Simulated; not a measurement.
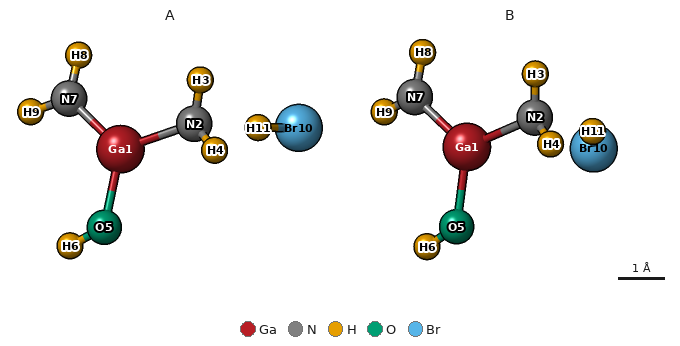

Two geometries of GaN2H6OBr, drawn at one scale. One is the start of a relaxation, the other its converged end. The picture is a ball-and-stick view, seen at a tilt.

These are results of RHF/def2-SVP, not measurements. Settings: no spin polarisation; force threshold 0.03 eV/Å; at most 50 steps.

> Which one is relaxed?

Structure A is the relaxed one. The run was meant to prepare an end point of a later path (reaction) calculation, from a guessed geometry; whether the relaxed structure still is that end point isn't judged here. The energy falls by 0.158 eV in 12 accepted moves (13 points after the start). Largest force component: 1.2 eV/Å at the start, 0.0075 eV/Å at the end. The line search rejected the trial step at point 5 of the run, counted from 0. The atom that moves furthest after the best rigid fit is Br10 (1.14 Å). By element the largest moves are Br 1.14 Å, H 0.47 Å, N 0.32 Å, O 0.31 Å, Ga 0.15 Å. Among the contacts that change: Br10–H11 1.494 → 1.428 Å, Ga1–N2 1.894 → 1.838 Å.

Limits of the set-up: the start holds two separate molecules, 2.3 Å apart at their closest, whose relative position is a soft coordinate and is computed without a dispersion correction; Hartree-Fock leaves out electron correlation.

Timing: the run behind this (11 atoms in its input) took 11 s on 4 threads of AMD EPYC 9R45 (Zen 5), with a peak memory of 0.39 GiB. The command was `dft run input.yaml --threads 4 --pin off --max-ram 5120MiB --backend cpu --events-out ev --progress --plain --runs-dir out`. The host was shared with other jobs. The program was a development build.
